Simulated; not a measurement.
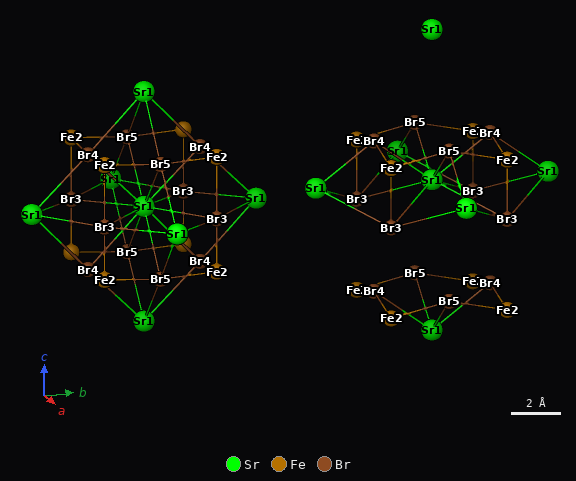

Two geometries of crystalline SrFeBr3 (built on the tetragonal perovskite type) (coarse preliminary run), drawn at one scale. One is the start of a relaxation, the other its converged end. Style: ball-and-stick. Shown: the atoms within 5.0 Å of the atom that moves most (axes of the cell of the calculation), slightly off an axis.

Theory: DFT PBE, scalar-relativistic, plane waves, PAW. (plane-wave cutoff 420 eV; k-point mesh 4 × 4 × 4; occupations gaussian; smearing width 0.1 eV; collinear spin; cell and atoms relaxed; force threshold 0.04 eV/Å; at most 70 steps)

### Which one is relaxed?

The right one is the relaxed one. Case: tetragonal perovskite type (P4mm, No. 99). The largest move relative to the cell is that of Sr1, 1.13 Å along +c. By element the largest moves are Sr 1.13 Å, Fe 0.88 Å, Br 0.14 Å. The volume changes by +40.4 %, with a = b 4.826 → 4.998 Å (+3.6 %), c 4.887 → 6.398 Å (+30.9 %). Near-neighbour distances that change, for instance: Sr1–Br4 3.487 → 5.207 Å, Fe2–Br3 2.248 → 3.855 Å, Sr1–Br3 3.415 → 3.752 Å, Sr1–Br4 (another image) 3.382 → 3.097 Å. Bonds break, among them: Fe2–Br3 (2.25 → 3.86 Å), Sr1–Br4 (3.49 → 5.21 Å), Sr1–Br5 (3.49 → 5.21 Å). Bond angles that change, for instance: Sr1–Br3–Sr1 175.9° → 140.8°, Br4–Fe2–Br4 173.0° → 155.4°, Fe2–Br5–Fe2 173.0° → 155.4°. The space group stays P4mm (No. 99). The energy falls by 203 meV per atom in 18 accepted moves (23 points after the start). Largest force component: 2 eV/Å at the start, 0.014 eV/Å at the end. The pressure goes from 9.81 to 0.04 GPa. The line search rejected the trial steps at points 11, 13, 14 of the run. At 2 points the geometry stayed and the basis and grid were re-selected for the new cell (energy shift of 6.6 meV per atom at most each time). Cost: 8.9 min on 1 thread of Arm Neoverse V1, with other jobs on the host, peak memory 0.45 GiB.

Limits of the set-up: layers or molecules are held without a dispersion correction, so their spacing is unreliable.
